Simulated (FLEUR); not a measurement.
# Anisotropy of 3 ML Ni on Cu(001), 3 substrate layers with FLEUR

One state of 3 ML Ni on Cu(001), 3 substrate layers is converged without symmetry. Force theorems then give its anisotropy.

Calculated with FLEUR MaX-R8.1; PBE; all-electron FLAPW film, Dirac cores, scalar-relativistic bands.

## Step 1: The structure

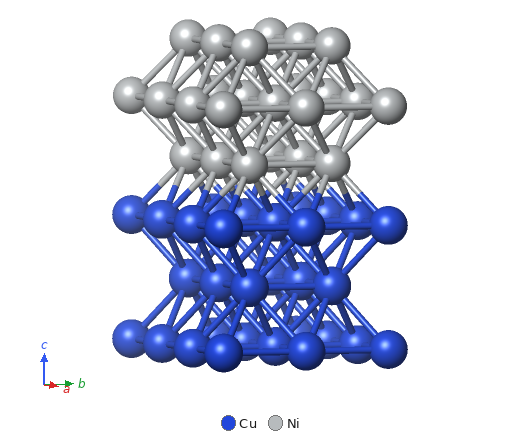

The cell as given, from the side, with the c axis up (copper blue, nickel light grey). 3×2×1 cells are drawn. Some periodic images of atoms are drawn too.

The cell holds 6 atoms: 3 Cu and 3 Ni. Its edges and angles: a = 2.556 Å, b = 2.556 Å, c = 22.801 Å, α = 90.0°, β = 90.0°, γ = 90.0°. Pseudomorphic film, hard-sphere layer spacings, unrelaxed. Vacuum lies along c.

Structure file:

```
Cu Ni
1.0
     2.55620    0.00000    0.00000
     0.00000    2.55620    0.00000
     0.00000    0.00000   22.80060
Cu Ni
3 3
Direct
  0.00000 0.00000 0.30701
  0.50000 0.50000 0.38628
  0.00000 0.00000 0.46556
  0.50000 0.50000 0.54277
  0.00000 0.00000 0.61788
  0.50000 0.50000 0.69299
```

## Step 2: Reference state

The force theorems are single passes in this state's potential, so it has to be converged first.

No symmetry is used, so that later steps may turn the spins freely; k and −k are joined. FLEUR takes the sheet as a true film: the images along c are dropped, heights are typed in bohr, and the vacuum on both sides is semi-infinite. inpgen writes inp.xml from crystal.txt; cutoffs, mixing, functional, smearing and local orbitals are then set in the file. The k list scf (kpts.xml, not shown) is a Γ-centred 10×10×1 mesh; where the ranks do not divide the number of points, some are split in two of half the weight.

Contents of inp.xml:

```
<?xml version="1.0" encoding="UTF-8" standalone="no"?>
<fleurInput fleurInputVersion="0.39">
   <comment>
      CuNi
   </comment>
   <calculationSetup>
      <cutoffs Kmax="3.66" Gmax="11.0" GmaxXC="11.0" numbands="0"/>
      <scfLoop itmax="150" minDistance="0.00002" maxIterBroyd="15" imix="Anderson" alpha="0.03" precondParam="0.0" spinf="2.0" sdNocoIR="T"/>
      <coreElectrons ctail="F" frcor="F" kcrel="0" coretail_lmax="0"/>
      <xcFunctional name="pbe" relativisticCorrections="F"/>
      <magnetism jspins="2" l_noco="F" l_ss="F">
         <qss>0.0 0.0 0.0</qss>
         <mtNocoParams l_mperp="F" l_mtNocoPot="F" l_relaxSQA="F" mag_mixing_scheme="0" mix_RelaxWeightOffD="1.0" l_constrained="F" mix_constr="1.0"/>
         <sourceFreeMag l_sourceFree="F" l_scaleMag="F" mag_scale="1.0"/>
      </magnetism>
      <soc l_soc="F" theta="0.0" phi="0.0" spav="F"/>
      <expertModes spex="0" secvar="F"/>
      <geometryOptimization l_f="F" forcealpha="1.0" forcemix="BFGS" epsdisp="0.00001" epsforce="0.00001"/>
      <ldaU l_linMix="F" mixParam="0.05" spinf="1.0"/>
   </calculationSetup>
   <cell>
      <bzIntegration valenceElectrons="87.0" mode="hist" fermiSmearingEnergy="0.00183747">
         <kPointListSelection listName="scf"/>
         <xi:include xmlns:xi="http://www.w3.org/2001/XInclude" href="kpts.xml"> </xi:include>
      </bzIntegration>
      <xi:include xmlns:xi="http://www.w3.org/2001/XInclude" href="sym.xml"> </xi:include>
      <filmLattice scale="1.0" dVac="22.01" dTilda="24.51">
         <bravaisMatrixFilm>
            <row-1>    4.8305179197025199     0.0000000000000000</row-1>
            <row-2>    0.0000000000000000     4.8305179197025199</row-2>
         </bravaisMatrixFilm>
         <vacuumEnergyParameters vacuum="1" spinUp="-.25" spinDown="-.25"/>
         <vacuumEnergyParameters vacuum="2" spinUp="-.25" spinDown="-.25"/>
      </filmLattice>
   </cell>
   <atomSpecies>
      <species name="Copper (Cu)" element="Cu" atomicNumber="29">
         <mtSphere radius="2.29" gridPoints="757" logIncrement="0.016"/>
         <atomicCutoffs lmax="8" lnonsphr="6"/>
         <electronConfig flipSpins="F">
            <coreConfig>(1s1/2) (2s1/2) (2p1/2) (2p3/2) (3s1/2) (3p1/2) (3p3/2)</coreConfig>
            <valenceConfig>(4s1/2) (3d3/2) (3d5/2)</valenceConfig>
            <stateOccupation state="(4s1/2)" spinUp="0.500000" spinDown="0.500000"/>
         </electronConfig>
         <energyParameters s="4" p="4" d="3" f="4"/>
      </species>
      <species name="Nickel (Ni1.001" element="Ni" atomicNumber="28">
         <mtSphere radius="2.24" gridPoints="741" logIncrement="0.016"/>
         <atomicCutoffs lmax="8" lnonsphr="6"/>
         <electronConfig flipSpins="F">
            <coreConfig>(1s1/2) (2s1/2) (2p1/2) (2p3/2)</coreConfig>
            <valenceConfig>(3s1/2) (3p1/2) (3p3/2) (4s1/2) (3d3/2) (3d5/2)</valenceConfig>
            <stateOccupation state="(3d3/2)" spinUp="1.6" spinDown="1.6"/>
            <stateOccupation state="(3d5/2)" spinUp="2.9005" spinDown="1.8995"/>
         </electronConfig>
         <energyParameters s="4" p="4" d="3" f="4"/>
         <lo type="SCLO" l="0" n="3" eDeriv="0"/>
         <lo type="SCLO" l="1" n="3" eDeriv="0"/>
      </species>
   </atomSpecies>
   <atomGroups>
      <atomGroup species="Copper (Cu)">
         <filmPos label="                   1">.0000000000 .0000000000 -8.3153811577</filmPos>
         <force calculate="T" relaxXYZ="TTT"/>
         <nocoParams  alpha="0.0" beta="0.0"/>
      </atomGroup>
      <atomGroup species="Copper (Cu)">
         <filmPos label="                   2">1.000/2.000 1.000/2.000 -4.8996682940</filmPos>
         <force calculate="T" relaxXYZ="TTT"/>
         <nocoParams  alpha="0.0" beta="0.0"/>
      </atomGroup>
      <atomGroup species="Copper (Cu)">
         <filmPos label="                   3">.0000000000 .0000000000 -1.4839985172</filmPos>
         <force calculate="T" relaxXYZ="TTT"/>
         <nocoParams  alpha="0.0" beta="0.0"/>
      </atomGroup>
      <atomGroup species="Nickel (Ni1.001">
         <filmPos label="                   4">1.000/2.000 1.000/2.000 1.8426537538</filmPos>
         <force calculate="T" relaxXYZ="TTT"/>
         <nocoParams  alpha="0.0" beta="0.0"/>
      </atomGroup>
      <atomGroup species="Nickel (Ni1.001">
         <filmPos label="                   5">.0000000000 .0000000000 5.0789959123</filmPos>
         <force calculate="T" relaxXYZ="TTT"/>
         <nocoParams  alpha="0.0" beta="0.0"/>
      </atomGroup>
      <atomGroup species="Nickel (Ni1.001">
         <filmPos label="                   6">1.000/2.000 1.000/2.000 8.3153811577</filmPos>
         <force calculate="T" relaxXYZ="TTT"/>
         <nocoParams  alpha="0.0" beta="0.0"/>
      </atomGroup>
   </atomGroups>
   <output dos="F" band="F" slice="F">
      <bandDOS minEnergy="-.5*Htr" maxEnergy="0.5*Htr" sigma="0.015" storeEVData="T"/>
      <plotting iplot="0" polar="F">
         <plot TwoD="T" vec1="  1.0  0.0  0.0" vec2="  0.0  1.0  0.0" vec3="  0.0  0.0  1.0" zero="  0.0  0.0 -0.5" file="plot"/>
      </plotting>
      <moessbauerParams electricFieldGradient="F" isomerShift="F" coreHyperfine="F" valenceHyperfine="F"/>
   </output>
</fleurInput>
```

Contents of crystal.txt:

```
CuNi
&input film=T cartesian=F /
2.55620000000  0.00000000000  0.00000000000
0.00000000000  2.55620000000  0.00000000000
0.00000000000  0.00000000000  1.00000000000
1.8897261246
1.0 1.0 1.0

6
29 0.00000000000  0.00000000000  -8.31538115768
29 0.50000000000  0.50000000000  -4.89966829400
29 0.00000000000  0.00000000000  -1.48399851720
28 0.50000000000  0.50000000000  1.84265375375 : 1.001
28 0.00000000000  0.00000000000  5.07899591227 : 1.001
28 0.50000000000  0.50000000000  8.31538115768 : 1.001

&kpt div1=10 div2=10 div3=1 gamma=T /
```

Run with:

```
> OMP_NUM_THREADS=1 inpgen -f crystal.txt -nosym -noco > inpgen.log  # inp.xml is then edited as shown
> OMP_NUM_THREADS=1 mpirun -n 4 fleur_MPI > fleur.log
```

The program printed:

```text
Welcome to FLEUR        (www.flapw.de)
      MaX-Release 8.1          (www.max-centre.eu)

 ========== k-point set info ==========
 Selected k-point list: scf
 k-point list type: mesh
 0 x 0 x 0
 Number of k points: 52

 ------------Calculation Setup---------------------------
 Number of MPI-tasks      :            4
 Number of PE/node        :            4
 Number of OMP-threads    :            1
 k-points in parallel     :            4
 pe's per k-point         :            1
 No of k-point loops      :           13
 Eigenvalue solver        :       lapack
 Number of basis functions:          526
 Approximate size of matrices (H+S) per k-point:         0.008 GB
 --------------------------------------------------------
 Iteration:     1   Distance:     109.71660103 me/bohr^3
 Iteration:     2   Distance:     185.08553492 me/bohr^3
 Iteration:     3   Distance:     101.41122452 me/bohr^3
 Iteration:     4   Distance:      66.46027232 me/bohr^3
 Iteration:     5   Distance:      47.72073837 me/bohr^3
 Iteration:     6   Distance:      52.07702863 me/bohr^3
 Iteration:     7   Distance:      49.09727523 me/bohr^3
 Iteration:     8   Distance:      45.89403746 me/bohr^3
 Iteration:     9   Distance:      30.48160736 me/bohr^3
 Iteration:    10   Distance:      39.93015828 me/bohr^3
[... 50 iterations left out ...]
 Iteration:    61   Distance:       0.00112063 me/bohr^3
 Iteration:    62   Distance:       0.00106448 me/bohr^3
 Iteration:    63   Distance:       0.00043439 me/bohr^3
 Iteration:    64   Distance:       0.00041812 me/bohr^3
 Iteration:    65   Distance:       0.00017376 me/bohr^3
 Iteration:    66   Distance:       0.00021538 me/bohr^3
 Iteration:    67   Distance:       0.00007938 me/bohr^3
 Iteration:    68   Distance:       0.00006699 me/bohr^3
 Iteration:    69   Distance:       0.00002338 me/bohr^3
 Iteration:    70   Distance:       0.00001091 me/bohr^3

 ********************************************************************
 Run finished successfully
 Stop message:
   all done
 ********************************************************************

--- out.xml (last complete iteration) ---
<iteration numberForCurrentRun="   70" overallNumber="   70">
         [... left out ...]
         <bandgap value="0.0009435562" units="eV"/>
         <sumValenceSingleParticleEnergies value="-85.8030891244" units="Htr"/>
         <FermiEnergy value="-0.1779868269" units="Htr"/>
         <valenceDensity>
            <mtCharges spin="1">
               <mtCharge atomType="1" total="4.9717034" s="0.2225575" p="0.1281489" d="4.6131368" f="0.0059423"/>
               <mtCharge atomType="2" total="5.0222913" s="0.2234081" p="0.1887730" d="4.5979064" f="0.0093475"/>
               <mtCharge atomType="3" total="5.0342454" s="0.2285339" p="0.1943437" d="4.5979532" f="0.0102530"/>
               <mtCharge atomType="4" total="8.7291381" s="1.1944882" p="3.1607272" d="4.3612001" f="0.0098252"/>
               <mtCharge atomType="5" total="8.8253684" s="1.1995896" p="3.1680205" d="4.4438102" f="0.0107077"/>
               <mtCharge atomType="6" total="8.8052604" s="1.1898864" p="3.1080846" d="4.4987587" f="0.0064830"/>
            </mtCharges>
            <mtCharges spin="2">
               <mtCharge atomType="1" total="4.9737311" s="0.2228728" p="0.1288637" d="4.6141217" f="0.0059550"/>
               <mtCharge atomType="2" total="5.0301432" s="0.2246860" p="0.1900183" d="4.6031814" f="0.0093981"/>
               <mtCharge atomType="3" total="5.0426904" s="0.2315899" p="0.2040777" d="4.5934766" f="0.0104320"/>
               <mtCharge atomType="4" total="8.2198832" s="1.1970763" p="3.1734936" d="3.8363960" f="0.0100601"/>
               <mtCharge atomType="5" total="8.1159764" s="1.2016276" p="3.1839474" d="3.7156128" f="0.0115494"/>
               <mtCharge atomType="6" total="8.0065766" s="1.1908006" p="3.1197449" d="3.6873145" f="0.0067058"/>
            </mtCharges>
            <spinDependentCharge spin="1" total="44.4448433" interstitial="2.9707789" mtSpheres="41.3880070" vacuum1="0.0429107" vacuum2="0.0431467"/>
            <spinDependentCharge spin="2" total="42.5551569" interstitial="3.0755562" mtSpheres="39.3890008" vacuum1="0.0472350" vacuum2="0.0433650"/>
            <totalCharge value="87.0000002204"/>
         </valenceDensity>
         [... left out ...]
         <allElectronCharges>
            <spinDependentCharge spin="1" total="86.4448433" interstitial="2.9779999" mtSpheres="83.3807860" vacuum1="0.0429107" vacuum2="0.0431467"/>
            <spinDependentCharge spin="2" total="84.5551569" interstitial="3.0827832" mtSpheres="81.3817738" vacuum1="0.0472350" vacuum2="0.0433650"/>
            <totalCharge value="171.0000002495"/>
         </allElectronCharges>
         <magneticMomentsInMTSpheres units="muBohr">
            <globalMagMoment atomType="1" vec="0.00000   0.00000  -0.00203"/>
            <localMagMoment atomType="1" vec="0.00000   0.00000  -0.00203"/>
            <globalMagMoment atomType="2" vec="0.00000   0.00000  -0.00785"/>
            <localMagMoment atomType="2" vec="0.00000   0.00000  -0.00785"/>
            <globalMagMoment atomType="3" vec="0.00000   0.00000  -0.00844"/>
            <localMagMoment atomType="3" vec="0.00000   0.00000  -0.00844"/>
            <globalMagMoment atomType="4" vec="0.00000   0.00000   0.50925"/>
            <localMagMoment atomType="4" vec="0.00000   0.00000   0.50925"/>
            <globalMagMoment atomType="5" vec="0.00000   0.00000   0.70939"/>
            <localMagMoment atomType="5" vec="0.00000   0.00000   0.70939"/>
            <globalMagMoment atomType="6" vec="0.00000   0.00000   0.79868"/>
            <localMagMoment atomType="6" vec="0.00000   0.00000   0.79868"/>
         </magneticMomentsInMTSpheres>
         <moessbauerParams unitsHFF="kG" unitsIS="e/bohr^3" unitsEFG="Htr/bohr^2">
         </moessbauerParams>
         <totalEnergy value="    -9527.5445923326" units="Htr">
            <sumOfEigenvalues value="    -5537.9067563927">
               <coreElectrons value="-5452.1036672683"/>
               <valenceElectrons value="-85.8030891244"/>
            </sumOfEigenvalues>
            <densityCoulombPotentialIntegral value="-14712.3470138343"/>
            <densityEffectivePotentialIntegral value="-15223.7642224552"/>
            <chargeDenXCDenIntegral value="-393.6079147843"/>
            <FockExchangeEnergyValence value="0.0000000000"/>
            <FockExchangeEnergyCore value="0.0000000000"/>
            <atomTypeDependentContributions atomType="1">
               <electronNucleiInteractionDifferentMTs value="1989.1426339531"/>
               <MadelungTerm value="-4.2171491721"/>
            </atomTypeDependentContributions>
            <atomTypeDependentContributions atomType="2">
               <electronNucleiInteractionDifferentMTs value="1989.7700032494"/>
               <MadelungTerm value="-3.3784418761"/>
            </atomTypeDependentContributions>
            <atomTypeDependentContributions atomType="3">
               <electronNucleiInteractionDifferentMTs value="1989.9186641411"/>
               <MadelungTerm value="-3.2850006067"/>
            </atomTypeDependentContributions>
            <atomTypeDependentContributions atomType="4">
               <electronNucleiInteractionDifferentMTs value="1824.0091270724"/>
               <MadelungTerm value="-3.9830078951"/>
            </atomTypeDependentContributions>
            <atomTypeDependentContributions atomType="5">
               <electronNucleiInteractionDifferentMTs value="1823.8603136640"/>
               <MadelungTerm value="-4.0137924100"/>
            </atomTypeDependentContributions>
            <atomTypeDependentContributions atomType="6">
               <electronNucleiInteractionDifferentMTs value="1823.1073837521"/>
               <MadelungTerm value="-4.9351189016"/>
            </atomTypeDependentContributions>
            <tkbTimesEntropy value="0.0017046338"/>
            <freeEnergy value="-9527.5462969664"/>
            <extrapolationTo0K value="-9527.5454446495"/>
         </totalEnergy>
         <densityConvergence units="me/bohr^3">
            <chargeDensity spin="1" distance="0.0000054525"/>
            <chargeDensity spin="2" distance="0.0000084778"/>
            <overallChargeDensity distance="0.0000109106"/>
            <spinDensity distance="0.0000091742"/>
         </densityConvergence>
      </iteration>
```

Elapsed: 8.6 min, on 4 MPI ranks of Arm Neoverse V2, shared host; peak memory 1.2 GiB; 35 min of CPU time.

Spin moment in the muffin-tin sphere by atom:

```
atom  spin moment in the muffin-tin sphere (μB)
 Cu1                                     -0.002
 Cu2                                     -0.008
 Cu3                                     -0.008
 Ni4                                      0.509
 Ni5                                      0.709
 Ni6                                      0.799
```

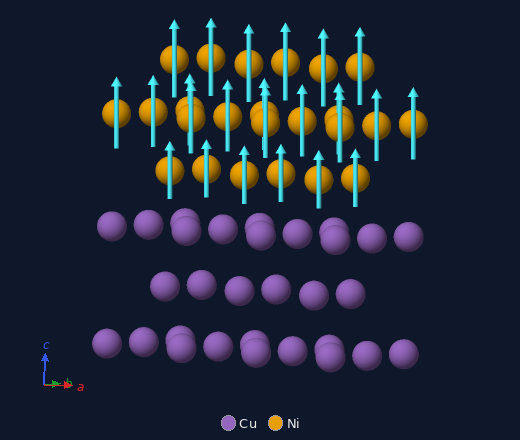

Spin moment in the muffin-tin sphere as arrows, the longest 0.799 μB. Up and down stand for the sign. Arrows give size and sign along the axis of quantisation, drawn up and down the page. 3×2×1 cells are drawn. Some periodic images of atoms are drawn too.

Numbers from this step:

```
free energy                                                       : -259257.7423 eV
program's band gap on this mesh (in a metal only a level spacing) : 9.44e-4 eV
magnetization                                                     : 1.890 μB
final state                                                       : ferromagnetic
```

After 70 cycles the largest moment stands at 0.799 μB.

## Step 3: Anisotropy by the force theorem, rung 1

Anisotropy is a small difference, so it is taken from sums over occupied states at a frozen potential, where most errors cancel.

One pass with spin–orbit coupling for each direction, from the saved density. The k list mae (kpts.xml, not shown) is a Γ-centred 16×16×1 mesh.

Changes to inp.xml since step 2:

```diff
@@ -6,4 +6,4 @@
    <calculationSetup>
-      <cutoffs Kmax="3.66" Gmax="11.0" GmaxXC="11.0" numbands="0"/>
-      <scfLoop itmax="150" minDistance="0.00002" maxIterBroyd="15" imix="Anderson" alpha="0.03" precondParam="0.0" spinf="2.0" sdNocoIR="T"/>
+      <cutoffs Kmax="3.66" Gmax="11.0" GmaxXC="11.0" numbands="183"/>
+      <scfLoop itmax="1" minDistance="0.00002" maxIterBroyd="15" imix="Anderson" alpha="0.03" precondParam="0.0" spinf="2.0" sdNocoIR="T"/>
       <coreElectrons ctail="F" frcor="F" kcrel="0" coretail_lmax="0"/>
@@ -15,3 +15,3 @@
       </magnetism>
-      <soc l_soc="F" theta="0.0" phi="0.0" spav="F"/>
+      <soc l_soc="T" theta="0.0" phi="0.0" spav="F"/>
       <expertModes spex="0" secvar="F"/>
@@ -22,3 +22,3 @@
       <bzIntegration valenceElectrons="87.0" mode="hist" fermiSmearingEnergy="0.00183747">
-         <kPointListSelection listName="scf"/>
+         <kPointListSelection listName="mae"/>
          <xi:include xmlns:xi="http://www.w3.org/2001/XInclude" href="kpts.xml"> </xi:include>
@@ -99,2 +99,5 @@
    </output>
+   <forceTheorem>
+      <MAE theta="0.0 1.5707963 1.5707963" phi="0.0 0.0 1.5707963"/>
+   </forceTheorem>
 </fleurInput>
```

Run with:

```
> OMP_NUM_THREADS=1 mpirun -n 4 fleur_MPI -warn_only > fleur.log
```

The program printed:

```text
[banner, memory and clock lines left out]
Welcome to FLEUR        (www.flapw.de)
      MaX-Release 8.1          (www.max-centre.eu)

 ========== k-point set info ==========
 Selected k-point list: mae
 k-point list type: mesh
 0 x 0 x 0
 Number of k points: 256

 [... set-up left out ...]
 ********************************************************************
 Run finished successfully
 Stop message:
   Forcetheorem MAE
 ********************************************************************

--- out.xml (force theorem) ---
<Forcetheorem_MAE Angles="3" units="Htr">
            <Angle theta="0.0000000" phi="0.0000000" ev-sum="-85.806263444"/>
            <Angle theta="1.5707963" phi="0.0000000" ev-sum="-85.806267712"/>
            <Angle theta="1.5707963" phi="1.5707963" ev-sum="-85.806267712"/>
         </Forcetheorem_MAE>
```

It took 3.2 min on 4 MPI ranks; peak memory 2.1 GiB; 13 min of CPU time.

Anisotropy energies, by row:

```
axis  x  y  z  band energy less the first axis' (meV a cell)
   z  0  0  1                                              0
   x  1  0  0                                        -0.1161
   y  0  1  0                                        -0.1161
```

Shape anisotropy is not in these numbers.

## Step 4: Anisotropy by the force theorem, rung 2

A second rung shows how far the first can be trusted.

The k list mae (kpts.xml, not shown) is a Γ-centred 25×25×1 mesh.

inp.xml is that of step 3.

The program printed:

```text
[banner, memory and clock lines left out]
Welcome to FLEUR        (www.flapw.de)
      MaX-Release 8.1          (www.max-centre.eu)

 ========== k-point set info ==========
 Selected k-point list: mae
 k-point list type: mesh
 0 x 0 x 0
 Number of k points: 628

 [... set-up left out ...]
 ********************************************************************
 Run finished successfully
 Stop message:
   Forcetheorem MAE
 ********************************************************************

--- out.xml (force theorem) ---
<Forcetheorem_MAE Angles="3" units="Htr">
            <Angle theta="0.0000000" phi="0.0000000" ev-sum="-85.806346600"/>
            <Angle theta="1.5707963" phi="0.0000000" ev-sum="-85.806349868"/>
            <Angle theta="1.5707963" phi="1.5707963" ev-sum="-85.806349868"/>
         </Forcetheorem_MAE>
```

Run time: 7.9 min. Hardware: 4 MPI ranks; peak memory 4.3 GiB.

Anisotropy energies, by row:

```csv
axis,x,y,z,band energy less the first axis' (meV a cell)
z,0,0,1,0
x,1,0,0,-0.08893
y,0,1,0,-0.08893
```

(Part 1 of 2 ends here.)

[Logs and program files are shortened in this print: banners, set-up blocks, solver, clock and traceback lines can be left out without a mark of their own.]

[Logs are printed without paths, hosts, clocks, repeated set-up lines and the standing remarks that a program may print on its own settings, such as how far it seeks lower states.]

[Hosts, paths, dates, database ids (printed as entryN), source tags and the programs' standing remarks are cut or masked in the printed files.]

[Where a cell is said to come from a database of computed structures, the database is the Materials Project.]
